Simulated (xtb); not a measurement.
## Geometry relaxation, with input and output: C$_{2}$H$_{6}$ClNOSi (part 1 of 3)

System: C$_{2}$H$_{6}$ClNOSi, SMILES N=C(O)C[SiH2]Cl.
Method: GFN2-xTB, ALPB solvent ch2cl2 (xtb 6.7.1 later snapshot).

Some settings of this run were made unusual or wrong on purpose. The geometry: force field.

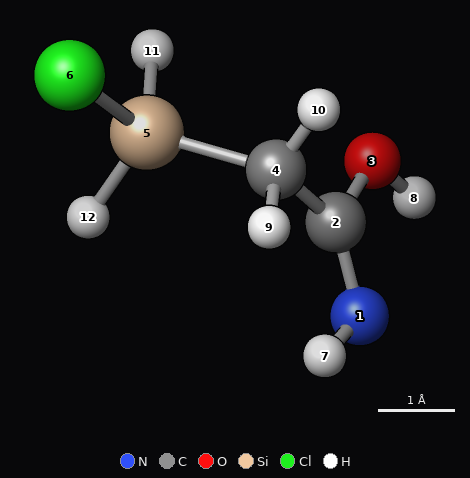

Figure 1. The structure as given in the input (ball-and-stick view, seen at a tilt; atoms are numbered from 1 in the order of the input).

## The input (start.xyz)
```
12

N     -0.27840    -2.10250     0.70180
C      0.34040    -0.97720     0.55030
O      1.62580    -1.09500     0.37230
C     -0.11440     0.42330     0.56020
Si    -0.24450     1.20660    -1.11450
Cl    -1.10200     3.08640    -0.91400
H     -1.29690    -1.85150     0.82890
H      1.90050    -2.03130     0.41660
H     -1.18860     0.40710     1.04500
H      0.43330     1.00240     1.27400
H      1.08990     1.41920    -1.66750
H     -1.08820     0.45750    -2.01910
```

## File input.inp
```
$scc
   broydampps=0.2
$end
```

Launch command:
```bash
xtb start.xyz --alpb ch2cl2 --gfn2 --opt -I input.inp > start.out 2> xtb.err
```

## Log
```
* xtb version 6.7.1
   ID    Z sym.   atoms
    1    7 N      1
    2    6 C      2, 4
    3    8 O      3
    4   14 Si     5
    5   17 Cl     6
    6    1 H      7-12

           -------------------------------------------------
          |                Calculation Setup                |
           -------------------------------------------------

          program call               : xtb start.xyz --alpb ch2cl2 --gfn2 --opt -I input.inp
          coordinate file            : start.xyz
          omp threads                :                     1

########################################################################
[WARNING] Please study the warnings concerning your input carefully
-1- set_scc: the key 'broydampps' is not recognized by scc
########################################################################

           -------------------------------------------------
          |                 G F N 2 - x T B                 |
           -------------------------------------------------

      * Hamiltonian:
        H0-scaling (s, p, d)           1.850000    2.230000    2.230000
        zeta-weighting                 0.500000
      * Dispersion:
        s8                             2.700000
        a1                             0.520000
        a2                             5.000000
        s9                             5.000000
      * Repulsion:
        kExp                           1.500000    1.000000
        rExp                           1.000000
      * Coulomb:
        alpha                          2.000000
        third order                    shell-resolved
        anisotropic                    true
        a3                             3.000000
        a5                             4.000000
        cn-shift                       1.200000
        cn-exp                         4.000000
        max-rad                        5.000000

      * Solvation model:               ALPB
        Solvent                        ch2cl2
        Parameter file                 internal GFN2-xTB/ALPB
        Dielectric constant                8.9300E+00
        Reference state                gsolv [1 M gas/solution]
        Free energy shift                  4.1487E-03 Eh       2.6033E+00 kcal/mol
        Temperature                        2.9815E+02 K
        Density                            1.3300E+00 kg/L
        Solvent mass                       8.4930E+01 g/mol
        Interaction kernel             P16
        Born radius scaling (c1)           1.5691E+00
        Born radii integrator          GBOBC
        Born offset                        0.0000E+00 a0       0.0000E+00 AA
        H-bond correction              false
        Ion screening                  false
        Surface tension                    1.0000E-05 Eh       1.5569E+01 dyn/cm
        Grid points                               230 per atom

          ...................................................
          :                      SETUP                      :
          :.................................................:
          :  # basis functions                  42          :
          :  # atomic orbitals                  40          :
          :  # shells                           20          :
          :  # electrons                        36          :
          :  max. iterations                   250          :
          :  Hamiltonian                  GFN2-xTB          :
          :  restarted?                      false          :
          :  GBSA solvation                   true          :
          :  PC potential                    false          :
          :  electronic temp.          300.0000000     K    :
          :  accuracy                    1.0000000          :
          :  -> integral cutoff          0.2500000E+02      :
          :  -> integral neglect         0.1000000E-07      :
          :  -> SCF convergence          0.1000000E-05 Eh   :
          :  -> wf. convergence          0.1000000E-03 e    :
          :  Broyden damping             0.4000000          :
          :  net charge                          0          :
          :  unpaired electrons                  0          :
          ...................................................

 iter      E             dE          RMSdq      gap      omega  full diag
   1    -20.7140332 -0.207140E+02  0.678E+00    5.31       0.0  T
   2    -20.8021273 -0.880941E-01  0.272E+00    4.42       1.0  T
   3    -20.8046908 -0.256355E-02  0.223E+00    4.95       1.0  T
   4    -20.8113038 -0.661296E-02  0.835E-01    4.66       1.0  T
   5    -20.8110204  0.283437E-03  0.556E-01    4.72       1.0  T
   6    -20.8114239 -0.403561E-03  0.154E-01    4.64       1.0  T
   7    -20.8114601 -0.361853E-04  0.731E-02    4.65       1.0  T
   8    -20.8114583  0.185628E-05  0.330E-02    4.65       1.0  T
   9    -20.8114626 -0.433221E-05  0.819E-03    4.65       3.5  T
  10    -20.8114627 -0.143589E-06  0.348E-03    4.65       8.3  T
  11    -20.8114628 -0.368788E-07  0.274E-03    4.65      10.5  T
  12    -20.8114628 -0.268696E-07  0.198E-03    4.65      14.5  T
  13    -20.8114628 -0.502329E-08  0.141E-03    4.65      20.4  T
  14    -20.8114628 -0.788789E-08  0.472E-04    4.65      61.2  T
  15    -20.8114628 -0.912429E-09  0.208E-04    4.65     138.8  T

   *** convergence criteria satisfied after 15 iterations ***

         #    Occupation            Energy/Eh            Energy/eV
      -------------------------------------------------------------
         1        2.0000           -1.0602388             -28.8506
       ...           ...                  ...                  ...
        12        2.0000           -0.4626129             -12.5883
        13        2.0000           -0.4594041             -12.5010
        14        2.0000           -0.4561492             -12.4125
        15        2.0000           -0.4353879             -11.8475
        16        2.0000           -0.4316992             -11.7471
        17        2.0000           -0.4170938             -11.3497
        18        2.0000           -0.4001624             -10.8890 (HOMO)
        19                         -0.2294440              -6.2435 (LUMO)
        20                         -0.2040712              -5.5531
        21                         -0.1874606              -5.1011
        22                         -0.1756846              -4.7806
        23                         -0.0787467              -2.1428
       ...                                ...                  ...
        40                          0.7364301              20.0393
      -------------------------------------------------------------
                  HL-Gap            0.1707184 Eh            4.6455 eV
             Fermi-level           -0.3148032 Eh           -8.5662 eV

 SCC (total)                   0 d,  0 h,  0 min,  0.014 sec
 SCC setup                      ...        0 min,  0.000 sec (  2.753%)
 Dispersion                     ...        0 min,  0.000 sec (  0.475%)
 classical contributions        ...        0 min,  0.000 sec (  0.097%)
 integral evaluation            ...        0 min,  0.002 sec ( 11.129%)
 iterations                     ...        0 min,  0.008 sec ( 61.542%)
 molecular gradient             ...        0 min,  0.003 sec ( 23.135%)
 printout                       ...        0 min,  0.000 sec (  0.744%)

         :::::::::::::::::::::::::::::::::::::::::::::::::::::
         ::                     SUMMARY                     ::
         :::::::::::::::::::::::::::::::::::::::::::::::::::::
         :: total energy             -20.642635049803 Eh    ::
         :: w/o Gsasa/hb/shift       -20.634917038714 Eh    ::
         :: gradient norm              0.126025408742 Eh/a0 ::
         :: HOMO-LUMO gap              4.645485067236 eV    ::
         ::.................................................::
         :: SCC energy               -20.811451068662 Eh    ::
         :: -> isotropic ES            0.060611117371 Eh    ::
         :: -> anisotropic ES         -0.000725235416 Eh    ::
         :: -> anisotropic XC          0.004961055091 Eh    ::
         :: -> dispersion             -0.008047246958 Eh    ::
         :: -> Gsolv                  -0.011749896861 Eh    ::
         ::    -> Gelec               -0.004031885772 Eh    ::
         ::    -> Gsasa               -0.011866708451 Eh    ::
         ::    -> Ghb                  0.000000000000 Eh    ::
         ::    -> Gshift               0.004148697361 Eh    ::
         :: repulsion energy           0.168816018859 Eh    ::
         :: add. restraining           0.000000000000 Eh    ::
         :: total charge              -0.000000000000 e     ::
         :::::::::::::::::::::::::::::::::::::::::::::::::::::

      -----------------------------------------------------------
     |                   =====================                   |
     |                        A N C O P T                        |
     |                   =====================                   |
     |               Approximate Normal Coordinate               |
     |                Rational Function Optimizer                |
      -----------------------------------------------------------

          ...................................................
          :                      SETUP                      :
          :.................................................:
          :   optimization level            normal          :
          :   max. optcycles                   200          :
          :   ANC micro-cycles                  20          :
          :   degrees of freedom                30          :
          :.................................................:
          :   RF solver                   davidson          :
          :   write xtbopt.log                true          :
          :   linear?                        false          :
          :   energy convergence         0.5000000E-05 Eh   :
          :   grad. convergence          0.1000000E-02 Eh/α :
          :   maximum RF displ.          1.0000000          :
          :   Hlow (freq-cutoff)         0.1000000E-01      :
          :   Hmax (freq-cutoff)         5.0000000          :
          :   S6 in model hess.         20.0000000          :
          ...................................................

generating ANC from exact Hessian ...
Using Lindh-Hessian (1995)
 Shifting diagonal of input Hessian by    8.9495103528674132E-003
 Lowest  eigenvalues of input Hessian
    0.000000    0.000000    0.000000    0.000000    0.000000    0.000000
    0.010000    0.012294    0.013166    0.016192    0.019565    0.025861
    0.031042    0.034940    0.038203    0.046283    0.053425    0.066595
 Highest eigenvalues
    0.927658    1.104911    1.110663    1.256938    1.917177    2.106355

........................................................................
.............................. CYCLE    1 ..............................
........................................................................

 iter      E             dE          RMSdq      gap      omega  full diag
   1    -20.8114628 -0.208115E+02  0.111E-04    4.65       0.0  T
   2    -20.8114628 -0.405969E-10  0.795E-05    4.65     363.2  T
   3    -20.8114628 -0.138165E-10  0.591E-05    4.65     488.2  T
     SCC iter.                  ...        0 min,  0.003 sec
     gradient                   ...        0 min,  0.003 sec
 * total energy  :   -20.6426351 Eh     change       -0.2152376E-09 Eh
   gradient norm :     0.1260253 Eh/α   predicted     0.0000000E+00 (-100.00%)
   displ. norm   :     0.1958910 α      lambda       -0.1676125E-01
   maximum displ.:     0.0759895 α      in ANC's #25, #4, #19, ...

........................................................................
.............................. CYCLE    2 ..............................
........................................................................

 iter      E             dE          RMSdq      gap      omega  full diag
   1    -20.8248501 -0.208249E+02  0.434E-01    4.52       0.0  T
   2    -20.8250437 -0.193617E-03  0.258E-01    4.57       1.0  T
   3    -20.8250611 -0.173468E-04  0.127E-01    4.53       1.0  T
   4    -20.8251037 -0.426695E-04  0.461E-02    4.56       1.0  T
   5    -20.8251090 -0.532180E-05  0.299E-02    4.55       1.0  T
   6    -20.8251116 -0.251441E-05  0.236E-02    4.55       1.2  T
   7    -20.8251129 -0.129666E-05  0.192E-02    4.55       1.5  T
   8    -20.8251140 -0.111765E-05  0.122E-02    4.55       2.4  T
   9    -20.8251145 -0.555447E-06  0.595E-03    4.55       4.8  T
  10    -20.8251146 -0.474387E-07  0.267E-03    4.55      10.8  T
  11    -20.8251146 -0.667049E-08  0.685E-04    4.55      42.2  T
  12    -20.8251146 -0.993428E-09  0.350E-04    4.55      82.6  T
     SCC iter.                  ...        0 min,  0.006 sec
     gradient                   ...        0 min,  0.003 sec
 * total energy  :   -20.6543777 Eh     change       -0.1174262E-01 Eh
   gradient norm :     0.0525135 Eh/α   predicted    -0.8702213E-02 ( -25.89%)
   displ. norm   :     0.1598728 α      lambda       -0.4815063E-02
   maximum displ.:     0.0709164 α      in ANC's #2, #4, #9, ...

........................................................................
.............................. CYCLE    3 ..............................
........................................................................
```

Timing: the xtb run behind this (12 atoms in its input) took 0.13 s (wall time) on one thread of Arm Neoverse N1. The host was shared, so the time is rough.
